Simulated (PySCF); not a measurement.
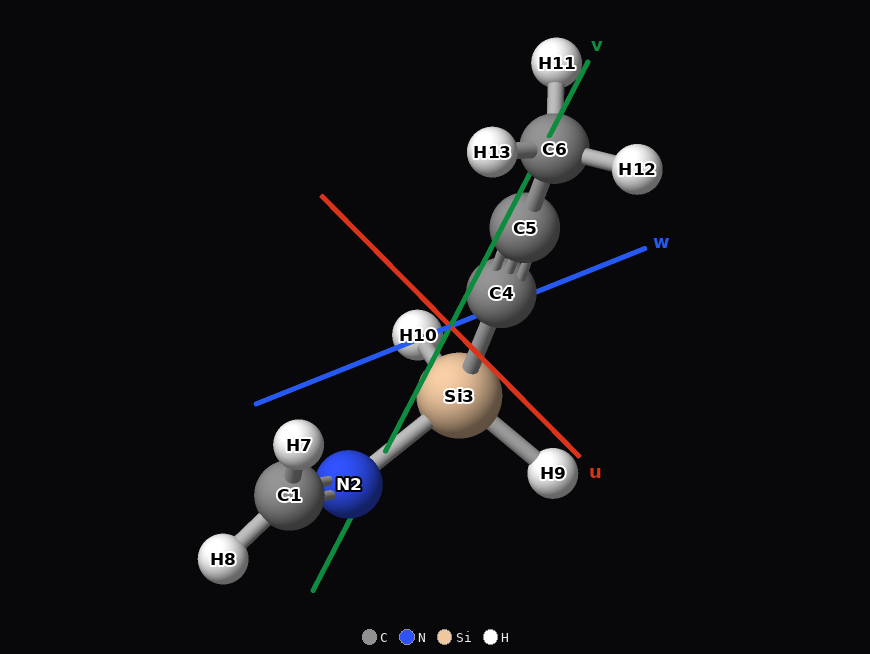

The lines u, v and w are the principal axes of the static dipole polarisability. The geometry was computed by an optimisation with GFN2-xTB. No frequency run is at hand to confirm it as a minimum. Computed with ωB97X-D/def2-SVPD (PySCF 2.14.0).

Question. Along which axis is the molecule most polarisable, and along which least?

Answer. Most along v (nearly parallel to the Si3–C4 bond), least along u.

Question. Give the three principal values.

Answer. u 58.3, v 105.2, w 80.1 bohr³; mean 81.2, anisotropy 40.7 bohr³.

The geometry is semi-empirical. Around Si such bond lengths and angles can be off by a tenth of an ångström or more and by several degrees, and values that hang on the shape move with them.

The TDDFT wB97X-D/def2-SVPD run behind this (13 atoms in its input) took 21 s of wall time on one thread (processor not recorded).
